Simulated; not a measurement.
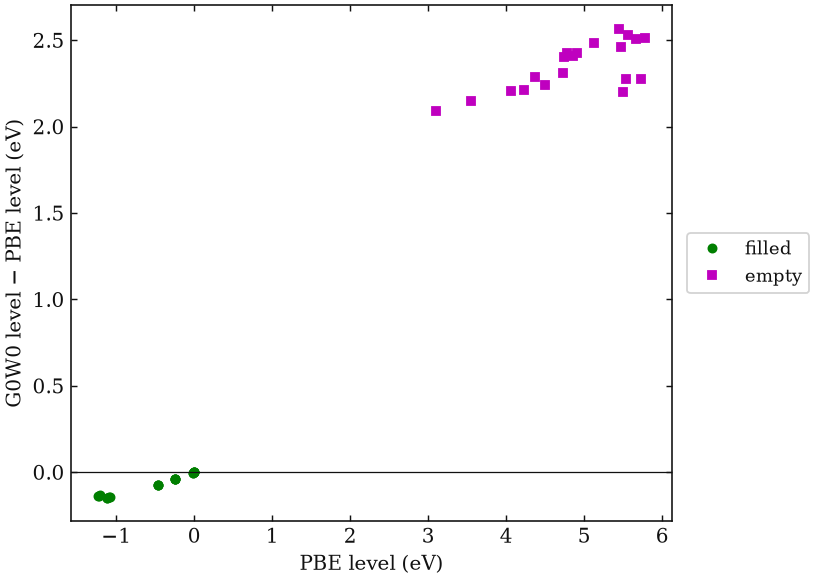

Change of each level from PBE to G0W0 against its PBE energy, both sets counted from their own valence top.

System: K$_{2}$IF (ordered alloy on rocksalt lattice), space group R-3m (No. 166), 4 atoms in the primitive cell, relaxed with r2SCAN; a = 4.337 Å, c = 21.918 Å (hexagonal axes). Starting point: PBE, built-in PAW set, no spin polarisation, no spin-orbit coupling, 4×4×4 k mesh, 420 eV cutoff, fixed occupations. Many-body step: G0W0 with empty bands 193, screening cutoff 80 eV and frequency treatment contour deformation.

Q: By how much does the gap open?

A: Over the k points that were corrected, the smallest gap goes from 3.09 eV in PBE (direct at Γ) to 5.18 eV in G0W0 (direct at Γ), a change of +2.09 eV (+68 %).

Q: What are the quasiparticle weights at the band edges?

A: The quasiparticle weight (renormalisation factor) lies between 0.81 and 0.86 for the top filled and first empty levels.

Q: Is the correction a rigid shift of the empty levels?

A: Counted from the valence top, the lowest empty level moves by +2.09 eV at Γ, +2.24 eV at Z and +2.40 eV at F; over the 10 points that were corrected the shifts run from +2.09 to +2.43 eV: a spread of 0.34 eV on a mean of 2.27 eV, so one scissor shift describes this level only roughly. Only two empty levels a point were corrected, so a higher one could drop under them.

| k point | PBE direct gap (eV) | G0W0 direct gap (eV) |
| --- | --- | --- |
| Γ | 3.09 | 5.18 |
| Z | 4.51 | 6.75 |
| F | 5.20 | 7.68 |

The k mesh is coarse (spacing up to 0.42 Å⁻¹), so the values aren't converged. Spin-orbit coupling is left out, which matters for I. The cell was built by a generator and needn't be a form met in nature. Bands, cutoffs and mesh are finite, so these values aren't at the basis limit.

Cost: the run behind this (4 atoms in its input) took 2.2 min on 2 threads of Arm Neoverse V2, with a peak memory of 0.59 GiB. The command was `dft run input.yaml --threads 2 --pin off --max-ram 3686MiB --backend cpu --events-out ev --progress --plain --runs-dir out`. The host was shared, so the time is rough. The program was a development build.
